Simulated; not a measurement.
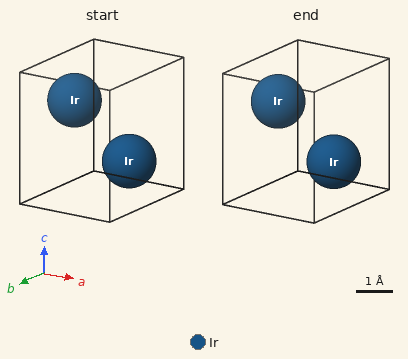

The structure of solid Ir (built on the hcp type) (coarse preliminary run) before (left) and after (right) a relaxation, at one scale.

Style: spheres-only. Shown: the cell of the calculation, from a free direction.

Method: DFT PBE, scalar-relativistic, plane waves, PAW.

Input file:
```yaml
crystal:
  lattice:
    - [2.7151030582, 0.0, 0.0]
    - [-1.3575515291, 2.3513482223, 0.0]
    - [0.0, 0.0, 4.4346683284]
  atoms:
    - { symbol: Ir, position: [0.3333333333, 0.6666666667, 0.75] }
    - { symbol: Ir, position: [0.6666666667, 0.3333333333, 0.25] }
basis:
  ecutwfc: 600
  ecutrho_ratio: 5
kpoints:
  mp_grid: { grid: [8, 8, 4] }
hamiltonian:
  xc: pbe
scf:
  occupations: { method: gaussian, width: 0.05 }
output:
  forces: true
  stress: true
  eigenvalues: true
relax:
  f_tol: 0.03
  max_steps: 60
  cell: { stress_tol: 0.3 }
```

### What changed between the two?

The atoms keep their places relative to the cell (all moves are under 0.005 Å). The volume changes by +3.0 %, with a = b 2.715 → 2.764 Å (+1.8 %), c 4.435 → 4.408 Å (−0.6 %). Near-neighbour distances that change, for instance: Ir1–Ir1 2.715 → 2.764 Å, Ir1–Ir2 2.715 → 2.721 Å. The space group stays P6_3/mmc (No. 194). After 3 accepted moves (5 points after the start) the energy has fallen by 39.6 meV per cell of the calculation. All forces vanish by symmetry, so only the cell relaxes. The pressure goes from 10.91 to 0.02 GPa. The line search rejected the trial step at point 1 of the run. At 1 point the geometry stayed and the basis and grid were re-selected for the new cell (energy shift of less than 0.05 meV per cell of the calculation at most each time).

Time and hardware: the PBE cell relaxation behind this (2 atoms in its input) took 4.1 s of wall time on 2 threads (processor not recorded). The program was a development build.
